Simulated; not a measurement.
```yaml
crystal:
  periodic: [false, false, false]
  atoms:
    - {symbol: Si, position_ang: [-0.599557, -0.717118, 1.560993]}
    - {symbol: C, position_ang: [1.246185, -0.482647, 1.381820]}
    - {symbol: H, position_ang: [-1.311142, 0.589316, 1.536241]}
    - {symbol: H, position_ang: [-0.916187, -1.387818, 2.852536]}
    - {symbol: H, position_ang: [-1.140524, -1.563704, 0.462721]}
    - {symbol: C, position_ang: [-0.882348, 1.138116, -1.732984]}
    - {symbol: C, position_ang: [0.164275, 0.483388, -2.209603]}
    - {symbol: H, position_ang: [1.640232, 0.124840, 2.199604]}
    - {symbol: H, position_ang: [1.762393, -1.445174, 1.394859]}
    - {symbol: H, position_ang: [1.474366, 0.018672, 0.439316]}
    - {symbol: H, position_ang: [-0.871366, 2.215256, -1.606011]}
    - {symbol: H, position_ang: [-1.793808, 0.623851, -1.448622]}
    - {symbol: H, position_ang: [1.075663, 0.997377, -2.496237]}
    - {symbol: H, position_ang: [0.151917, -0.594155, -2.334632]}
basis:
  gaussian: {orbitals: def2-TZVPP}
hamiltonian: {xc: {name: BLYP}, dispersion: d4}
```

What structure does this define?

The species is C3H10Si. Judged by distances it falls into 2 fragments: CH6Si, C2H4. This geometry has C1 symmetry. Coordination: 1 Si tetrahedral; 1 C tetrahedral; 2 C trigonal planar.

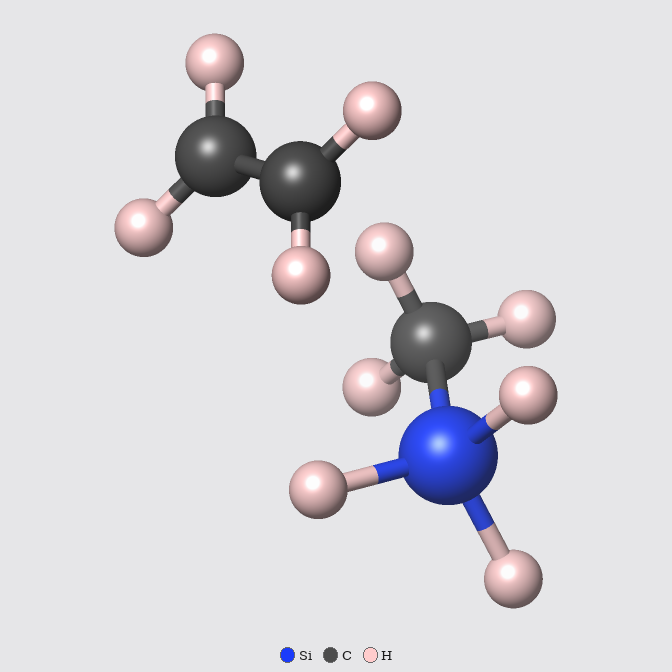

The picture comes from a calculation with the program.

Time and hardware: the BLYP-D4/def2-TZVPP run behind this (14 atoms in its input) took 1.9 s of wall time on 4 threads (processor not recorded). The program was a development build.
